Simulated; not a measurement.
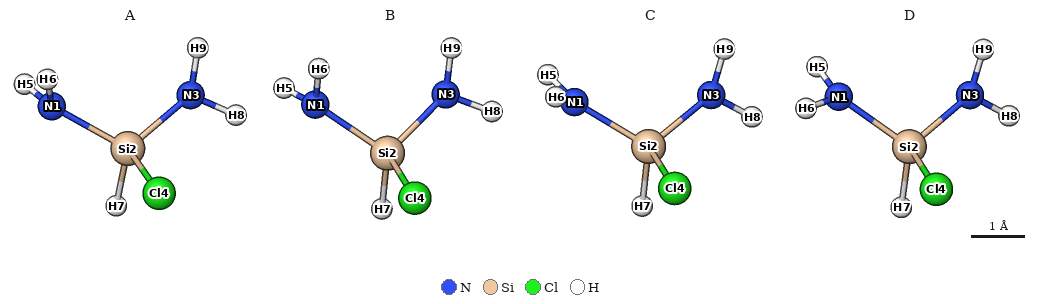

4 geometries from one relaxation of SiN2H5Cl, in shuffled order. Style: ball-and-stick. Shown at a tilt.

The run was meant to prepare an end point of a later path (torsion) calculation, from a guessed geometry; whether the relaxed structure still is that end point isn't judged here.

Level of theory: RKS BHLYP-D4/6-31G*. (no spin polarisation; force threshold 0.015 eV/Å; at most 40 steps)

Q: Put them in the order of the run, from the start to the converged end.

A: B, A, C, D. They are steps 0, 2, 4, 10, at +0.260 eV, +0.097 eV, +0.036 eV relative to the last. H6 moves most after the best rigid fit: 0.99 Å. By element the largest moves are H 0.99 Å, Cl 0.21 Å, N 0.17 Å, Si 0.14 Å. Near-neighbour distances that change, for instance: Si2–Cl4 2.033 → 2.082 Å, N1–Si2 1.717 → 1.699 Å, Si2–H7 1.459 → 1.470 Å. Bond angles that change, for instance: N1–Si2–N3 104.6° → 107.9°, Si2–N1–H6 118.8° → 122.0°, Cl4–Si2–H7 107.0° → 104.1°. The energy falls by 0.260 eV in 9 accepted moves (10 points after the start). The largest force component goes from 1.4 to 0.0077 eV/Å. The line search rejected the trial step at point 6 of the run, counted from 0. The run took 44 s on 1 thread of Arm Neoverse V1, on a shared host, peak memory 0.16 GiB.
